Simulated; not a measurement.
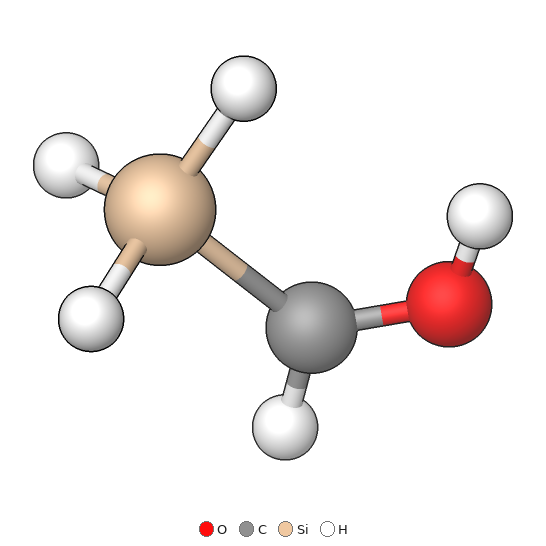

The species has charge +1 and is a spin singlet. Computed geometry: PBE0-D4/def2-TZVP optimisation. No frequency run is at hand to confirm it as a minimum. Properties computed with RKS PBE0-D4/def2-TZVPP.

What does the calculation give?

The species is CH₅OSi⁺.
- HOMO energy (Kohn–Sham orbital): −15.65 eV
- LUMO energy (Kohn–Sham orbital): −9.05 eV
- HOMO–LUMO gap: 6.60 eV
- dispersion correction: −7.4 kJ/mol

Timing: the PBE0-D4/def2-TZVPP run behind this (8 atoms in its input) took 1.4 s on 2 threads of Intel Xeon Platinum 8488C. The host was shared with other jobs. The program was a development build.
